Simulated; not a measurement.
## A low-energy model for K2AgCl6 (started from the K2PtCl6 type) (Fm-3m): bands, U and J

How strongly is the local Coulomb interaction screened in K2AgCl6 (started from the K2PtCl6 type) (Fm-3m)?

Program: an electronic-structure code. Level of theory: non-magnetic LDA, then constrained RPA, plane waves, PAW. Results are calculated unless marked as measured.

The structure was built from a prototype and need not be the compound's stable phase.

## 1. Set-up

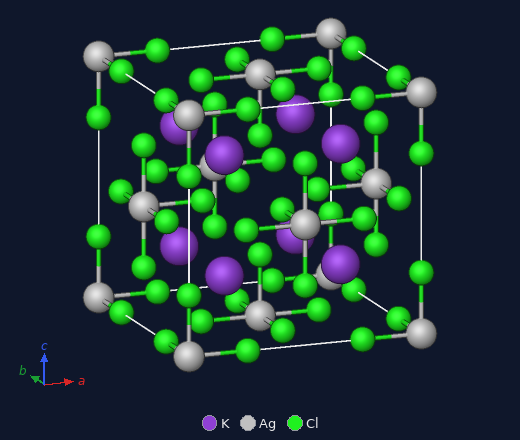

The starting structure, seen slightly off an axis (potassium purple, silver light grey, chlorine green). This picture shows the conventional cell, with its axes. Some periodic images of atoms are drawn too.

The structure was relaxed with LDA. The structure type comes from a generator and need not be one that this composition takes. The structure was generated from a model, not taken from a measurement. The runs that relaxed it are not among those shown. The program's search for lower electronic states was switched off, so nothing shows that the state found is the lowest. The default PAW set here is soft_2. Its files were made with PBE.

## 2. LDA bands and orbital weights

This step: DFT, LDA, plane waves, PAW.

The input, input.yaml:

```yaml
crystal:
  lattice:
    - [4.68802023, 0.0, 4.68802023]
    - [4.68802023, 4.68802023, 0.0]
    - [0.0, 4.68802023, 4.68802023]
  atoms:
    - { symbol: K, position: [0.25, 0.25, 0.25] }
    - { symbol: K, position: [0.75, 0.75, 0.75] }
    - { symbol: Ag, position: [0.0, 0.0, 0.0] }
    - { symbol: Cl, position: [0.2530415075, 0.2530415075, 0.7469584925] }
    - { symbol: Cl, position: [0.7469584925, 0.7469584925, 0.2530415075] }
    - { symbol: Cl, position: [0.2530415075, 0.7469584925, 0.2530415075] }
    - { symbol: Cl, position: [0.7469584925, 0.2530415075, 0.7469584925] }
    - { symbol: Cl, position: [0.7469584925, 0.2530415075, 0.2530415075] }
    - { symbol: Cl, position: [0.2530415075, 0.7469584925, 0.7469584925] }
kpoints:
  mp_grid: { grid: [4, 4, 4] }
  band_path:
    path:
      - [[0.0, 0.0, 0.0], [0.5, 0.0, 0.5], [0.625, 0.25, 0.625]]
      - [[0.375, 0.375, 0.75], [0.0, 0.0, 0.0], [0.5, 0.5, 0.5], [0.5, 0.25, 0.75], [0.5, 0.0, 0.5]]
    npoints: 10
hamiltonian:
  xc: lda
scf:
  occupations: { method: gaussian, width: 0.08 }
  n_extra_bands: 19
  max_iter: 150
  lower_state_search: "off"
output:
  eigenvalues: true
  forces: true
  stress: true
  fatbands: true
  write_density: true
  write_potential: true
  elf: true
  volumetric_format: npy
```

Launch:

```console
> dft run input.yaml --threads 4 --pin off --max-ram 14745MiB --backend cpu --events-out ev --progress --plain --runs-dir out
```

Numbers of over 12 decimals in the logs are rounded to 6 here.

The program printed:

```text
scf.n_extra_bands = 19 over 40 filled bands (N_el = 79.0): the run solves 59 bands
Engine: dft, aarch64-unknown-linux-gnu
Pseudopotentials: kind: paw
Pseudopotential: K, paw, valence charge 9, recommended cutoff 420 eV (normal), K.paw
Pseudopotential: Ag, paw, valence charge 19, recommended cutoff 420 eV (normal), Ag.paw
Pseudopotential: Cl, paw, valence charge 7, recommended cutoff 420 eV (normal), Cl.paw
Functional definition: SPW92
  exchange = slater_x
  correlation = pw_c
Crystal: 9 atoms, lattice volume = 206.062 Å³
Basis set: ecut = 420 eV, 4015 PW (Γ)
Bands: 59, of which v1, the nominal top of the filled ones, is band 40 counted from 1 (39 counted from 0)
Symmetry: 48 space group operations
Space group: Fm-3m (ITA 225), of the structure as read, at distance tolerance 5.9e-5 Å
k-points: 8 of 64
Non-local potential: K, projectors of the file, l = 0: 3, l = 1: 2, l = 2: 2
Non-local potential: Ag, projectors of the file, l = 0: 3, l = 1: 2, l = 2: 2, l = 3: 1
Non-local potential: Cl, projectors of the file, l = 0: 2, l = 1: 2, l = 2: 2
PAW form: soft (Blöchl's): semilocal exchange-correlation on the pseudo side does not see the compensation charge
PAW frozen core: K, regenerated for the run's functional, and the local potential with it (the file was generated under x = pbe(κ = 0.804, μ = 0.219515), c = pbe(β = 0.066725))
PAW frozen core: Ag, regenerated for the run's functional, and the local potential with it (the file was generated under x = pbe(κ = 0.804, μ = 0.219515), c = pbe(β = 0.066725))
PAW frozen core: Cl, regenerated for the run's functional, and the local potential with it (the file was generated under x = pbe(κ = 0.804, μ = 0.219515), c = pbe(β = 0.066725))
PAW one-centre angular grid: K, 110 points (default); XC on 64 Gauss nodes
PAW one-centre angular grid: Ag, 590 points (default); XC on 64 Gauss nodes
PAW one-centre angular grid: Cl, 110 points (default); XC on 64 Gauss nodes
Initial density: superposition of atomic densities (neutral atoms: chi_scale 0, normalization atom), corrected by the library's trained network
Initial wavefunctions: pseudopotential atomic-orbital guess
Functional: x = slater, c = lda
SCF iter   1: F=—  HF=-16723.988297 eV  |F-HF|=—  |Δ(HF+E_count)|=         —  Δρ=7.15e-3  dr2=8.86e-2  ethr=1.77e-3  ⟨swp⟩=7.0  Hψ=2116  notcnv=0  defer=51
preconditioner: auto → LDOS  [insulator: Δε(μ)=0.142 eV  Ē_g=14.270 eV  σ=0.080 eV  W_gap=0.78  n_scr=58 (ndim 8)  ℏωp=21.2 eV  f_vac=0.015  D(μ)=2.69/eV (n_scr^D=14)  ε∞_Penn≈3.2  β→1.0]
SCF iter   2: F=—  HF=-16723.973034 eV  |F-HF|=—  |Δ(HF+E_count)|=   1.53e-2  Δρ=3.68e-3  dr2=3.58e-2  ethr=1.12e-4  ⟨swp⟩=2.0  Hψ=899  notcnv=0  defer=109
preconditioner: auto → Resta (q_TF=auto, 2.325 Å⁻¹)  ε∞=3.2  [insulator: Δε(μ)=0.140 eV  Ē_g=14.361 eV  σ=0.080 eV  W_gap=0.77  n_scr=58 (ndim 8)  ℏωp=21.2 eV  f_vac=0.009  D(μ)=2.74/eV (n_scr^D=14)  ε∞_Penn≈3.2  β→0.5]
SCF iter   3: F=—  HF=-16723.960072 eV  |F-HF|=—  |Δ(HF+E_count)|=   1.30e-2  Δρ=9.88e-4  dr2=1.04e-3  ethr=4.53e-5  ⟨swp⟩=2.0  Hψ=670  notcnv=0  defer=109
SCF iter   4: F=—  HF=-16723.959879 eV  |F-HF|=—  |Δ(HF+E_count)|=   1.93e-4  Δρ=1.41e-4  dr2=5.73e-5  ethr=1.32e-6  ⟨swp⟩=1.0  Hψ=363  notcnv=0  defer=109
SCF iter   5: F=—  HF=-16723.959677 eV  |F-HF|=—  |Δ(HF+E_count)|=   2.02e-4  Δρ=3.58e-5  dr2=3.86e-6  ethr=7.26e-8  ⟨swp⟩=2.1  Hψ=500  notcnv=0  defer=109
SCF iter   6: F=—  HF=-16723.959677 eV  |F-HF|=—  |Δ(HF+E_count)|=   1.03e-7  Δρ=7.48e-6  dr2=1.40e-7  ethr=4.88e-9  ⟨swp⟩=2.5  Hψ=602  notcnv=0  defer=109
SCF iter   7: F=-16723.959677 eV  HF=-16723.959677 eV  |F-HF|=1.48e-8  |Δ(HF+E_count)|=   6.53e-9  Δρ=3.13e-6  dr2=2.17e-8  ethr=1.27e-10  ⟨swp⟩=21.5  Hψ=3756  notcnv=0
SCF 1 converged in 7 iterations: F = -16723.959677 eV  dr2 = 2.17e-8
  greatest PAW one-centre occupation: 1.003 electrons in one spin orbital (limit 2), on the Ag atom at site 2 (counted from 0), in its partial waves of l = 0
NSCF: frozen V_eff on 62 k-points
SCF converged after 7 iterations
Free energy (F): -16723.959677 eV
Harris-Foulkes:  -16723.959677 eV  (|F-HF|=1.48e-8)
Internal energy: -16723.950972 eV  (E = F + TS)
E sigma→0 (E₀):  -16723.955324 eV
Entropy (-TS):   -0.008705 eV (-0.967 meV/atom)
Fermi energy:    4.186802 eV
--- Per-component energies (eV) ---
  E_band       = -723.029035
  E_kinetic    = 1996.991992
  E_local      = -6508.194481  (includes V_loc(G=0)·N_el)
  E_nonlocal   = 297.497699
  E_hartree    = 2617.981347
  E_xc         = -1084.439557
  E_vxc        = -1289.384481  (∫ρ·V_xc dr)
  E_paw        = -9002.309780  (= ΣΔE_a)
  E_vpaw       = -455.892418  (= ΣTr[D̂ρ^β])
  E_aug_tail   = 0.000848  (compensation charges beyond the density's cutoff)
  E_ewald      = -5043.861797
  E_core_change = 2.382758  (= ΣΔE_core)
  E_smearing   = -0.008705  (= −TS)
  E_closure    = -0.000000  (closes the sum)
  Σ components = -16723.959677   (vs F -16723.959677, Δ=0.00e0)
--- Forces (eV/Å), atoms counted from 1 ---
  atom   1  K      0.00000000     0.00000000     0.00000000
  atom   2  K     -0.00000000    -0.00000000    -0.00000000
  atom   3  Ag    -0.00000000     0.00000000    -0.00000000
  atom   4  Cl     0.00158425     0.00000000    -0.00000000
  atom   5  Cl    -0.00158425     0.00000000     0.00000000
  atom   6  Cl    -0.00000000    -0.00000000     0.00158425
  atom   7  Cl    -0.00000000    -0.00000000    -0.00158425
  atom   8  Cl    -0.00000000     0.00158425     0.00000000
  atom   9  Cl     0.00000000    -0.00158425     0.00000000
  max |Σ_I F_I| component: 1.14e-17 eV/Å
--- Stress (GPa, compression-positive) ---
        0.006105      -0.000000       0.000000
       -0.000000       0.006105       0.000000
        0.000000       0.000000       0.006105
  P = ⅓ Tr σ = 0.0061 GPa (0.061 kbar)
--- Band table (eV; the first three rows and the last of 8) ---
  k-point 0: bands = [... 36 lower, 3.8612, 3.8612, 3.8612, 4.9637, 4.9637, 9.2367, 9.6464, 10.3546, ... 15 higher]
  k-point 1: bands = [... 36 lower, 3.5495, 3.5495, 3.6902, 4.7526, 4.7526, 9.8377, 10.3895, 10.8546, ... 15 higher]
  k-point 2: bands = [... 36 lower, 3.3305, 3.4132, 3.4132, 4.6153, 4.6153, 10.9477, 11.0576, 11.3205, ... 15 higher]
  k-point 7: bands = [... 36 lower, 3.0462, 3.4134, 3.4134, 4.0454, 4.6582, 11.7206, 12.1157, 12.1157, ... 15 higher]
```

Run time: 8.3 s. Hardware: 4 threads of Arm Neoverse V2, shared host; peak memory 0.74 GiB.

Numbers from this step:

- pressure: 0.006105 GPa

The electronic bands at the labelled points (eV, zero at the Fermi level):

| point | band 36 | band 37 | band 38 | band 39 | band 40 | band 41 | band 42 | band 43 |
| --- | --- | --- | --- | --- | --- | --- | --- | --- |
| Γ | -0.75 | -0.33 | -0.33 | -0.33 | 0.78 | 0.78 | 5.05 | 5.46 |
| X | -1.14 | -1.02 | -1.02 | -0.78 | -0.36 | 0.76 | 7.29 | 7.35 |
| U | -1.08 | -1.02 | -0.98 | -0.59 | -0.26 | 0.57 | 7.43 | 7.56 |
| jump to K | -1.08 | -1.02 | -0.98 | -0.59 | -0.26 | 0.57 | 7.43 | 7.56 |
| Γ | -0.75 | -0.33 | -0.33 | -0.33 | 0.78 | 0.78 | 5.05 | 5.46 |
| L | -0.89 | -0.86 | -0.77 | -0.77 | 0.43 | 0.43 | 6.76 | 6.87 |
| W | -1.19 | -1.14 | -0.77 | -0.77 | -0.14 | 0.47 | 7.53 | 7.93 |
| X | -1.14 | -1.02 | -1.02 | -0.78 | -0.36 | 0.76 | 7.29 | 7.35 |

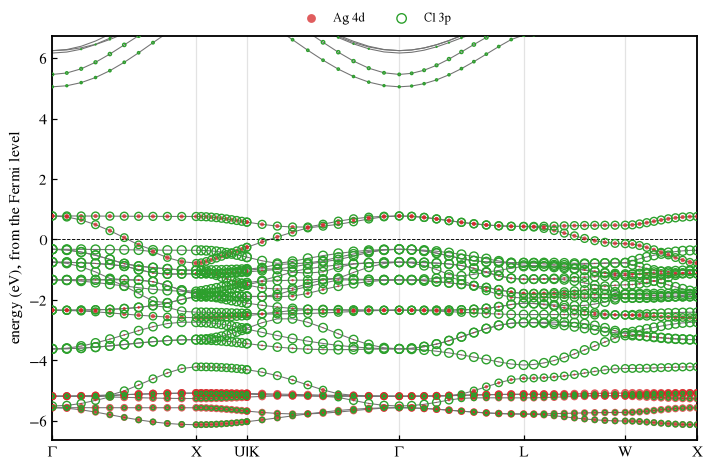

Electronic bands along the path; dots are coloured as in the legend, and their area grows with the weight.

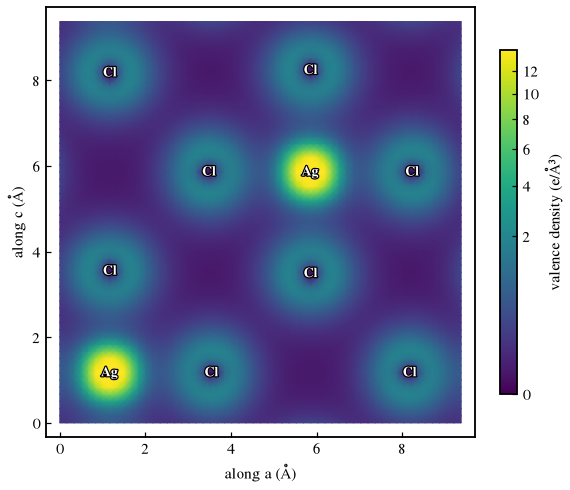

Valence density in the ac plane of the conventional cell at fractional y = 0.000, with atoms of Ag and Cl within 0.2 Å of it. It is the smooth field of the valence electrons, not physical close to the nuclei. The map starts off the cell's origin, so that atoms lie inside it. The colour scale is stretched toward low values.

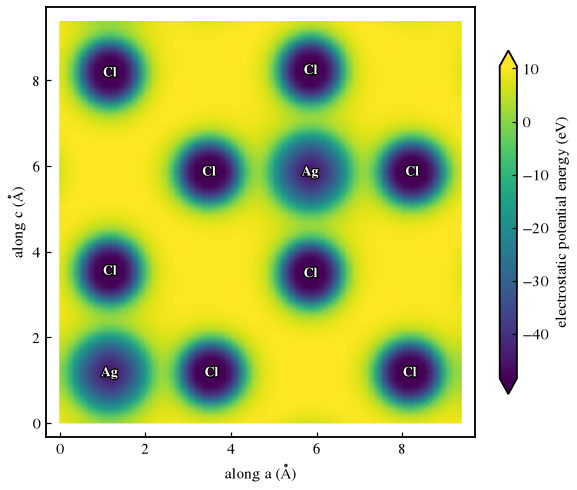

Electrostatic potential energy in the ac plane of the conventional cell at fractional y = 0.000, with atoms of Ag and Cl within 0.2 Å of it. With pseudopotentials it is smooth inside the atoms' cores, unlike the true potential. The map starts off the cell's origin, so that atoms lie inside it.

[end of part 1 of 2]

[Paths, hosts, dates, memory and timing lines, banners, echoed tables and standing remarks are left out of the program output.]

[Logs are printed without paths, hosts, clocks, repeated set-up lines and the standing remarks that a program may print on its own settings, such as how far it seeks lower states.]

[Runs of the session that timed out or met a known fault of the program may be left out.]

[Hosts, paths, dates, database ids (printed as entryN), source tags and the programs' standing remarks are cut or masked in the printed files.]
